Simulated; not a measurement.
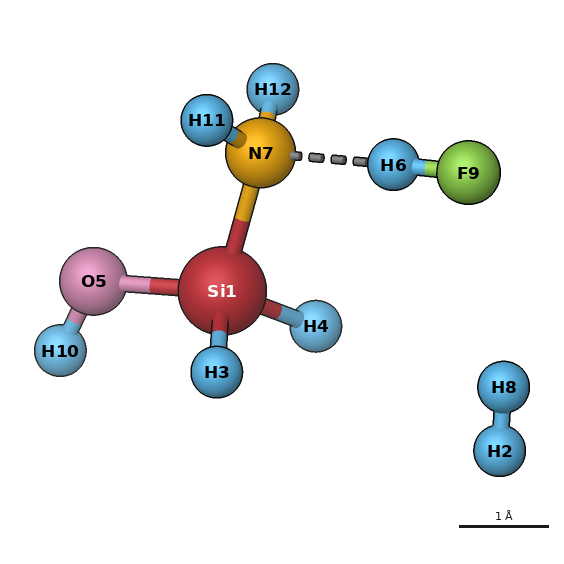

Broken lines mark hydrogen bonds. The computed structure is the end point of a PBE0-D4/def2-TZVP optimisation.

Give donor, acceptor, H···A distance and D–H···A angle of each hydrogen bond.

```json
{"D–H···A": "F9–H6···N7", "D–H (Å)": "0.96", "H···A (Å)": "1.69", "angle (°)": "179", "kind": "intermolecular"}
```

Cost: the PBE0-D4/def2-TZVP run behind this (12 atoms in its input) needed 76 s of wall time on 4 threads of Arm Neoverse V2. The host was shared, and the program was a development build.
